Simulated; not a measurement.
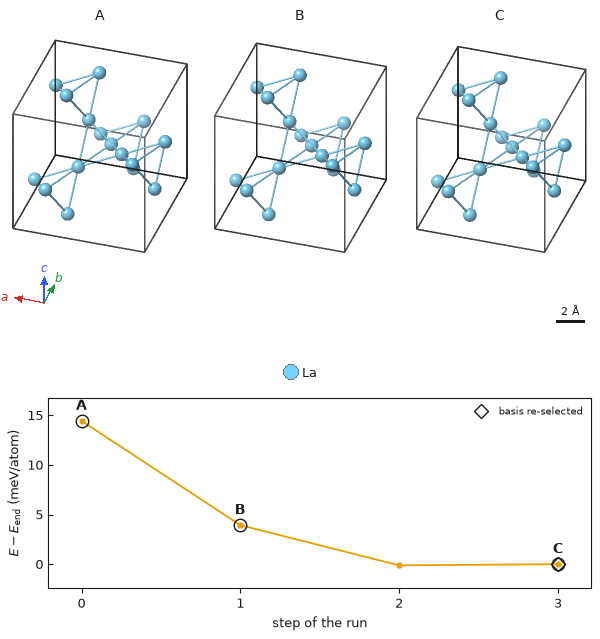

Frames of a relaxation of crystalline La (a generated structure, set up in Fd-3m) (coarse preliminary run), marked on the history of the run. Style: ball-and-stick. Shown: the conventional cell (4 times the calculation's cell), from a free direction. Lengths and directions refer to the drawn axes.

These are results of an electronic-structure code, DFT PBE, scalar-relativistic, plane waves, PAW, not measurements.

Input
```yaml
crystal:
  lattice:
    - [0.0, 4.96824717, 4.96824717]
    - [4.96824717, 0.0, 4.96824717]
    - [4.96824717, 4.96824717, 0.0]
  atoms:
    - { symbol: La, position: [0.625, 0.625, 0.625] }
    - { symbol: La, position: [0.625, 0.625, 0.125] }
    - { symbol: La, position: [0.625, 0.125, 0.625] }
    - { symbol: La, position: [0.125, 0.625, 0.625] }
basis:
  ecutwfc: 420
kpoints:
  mp_grid: { grid: [4, 4, 4] }
hamiltonian:
  xc: pbe
scf:
  occupations: { method: gaussian, width: 0.1 }
  lower_state_search: "off"
output:
  forces: true
  stress: true
  eigenvalues: true
relax:
  adjacent_minimum: "off"
  f_tol: 0.04
  max_steps: 70
  cell: { stress_tol: 0.4 }
```

Launched with:
```bash
dft run input.yaml --threads 1 --pin off --max-ram 2560MiB --backend cpu --events-out ev --progress --plain --runs-dir out
```

### What happens along the run?

The atoms keep their places relative to the cell (all moves are under 0.005 Å). The drawn cell changes as follows: a = b = c 9.936 → 9.645 Å (−2.9 %); the volume changes by −8.5 %. Among the contacts that change: La1–La2 3.513 → 3.410 Å. The space group stays Fd-3m (No. 227). The energy falls by 14.4 meV per atom in 2 accepted moves (3 points after the start). All forces vanish by symmetry, so only the cell relaxes. Pressure: −0.88 GPa at the start and 0.05 GPa at the end. At 1 point the geometry stayed and the basis and grid were re-selected for the new cell (energy shift of 0.1 meV per atom at most each time). From step 0 to 1: volume −4.0 %, energy −10.5 meV per atom. From step 1 to 3: volume −4.8 %, energy −3.9 meV per atom.

```
step  E − E(0), meV/atom  pressure, GPa  volume, Å³/atom                      note
   0                0.00          -0.88           61.317                          
   1              -10.50          -0.49           58.879                          
   2              -14.56           0.05           56.080                          
   3              -14.44           0.05           56.080  same geometry, new basis
```

Time and hardware: the PBE cell relaxation behind this (4 atoms in its input) took 25 s on one thread of AMD EPYC 7R43 (Zen 3), with a peak memory of 0.53 GiB. The host was shared, and the program was a development build.
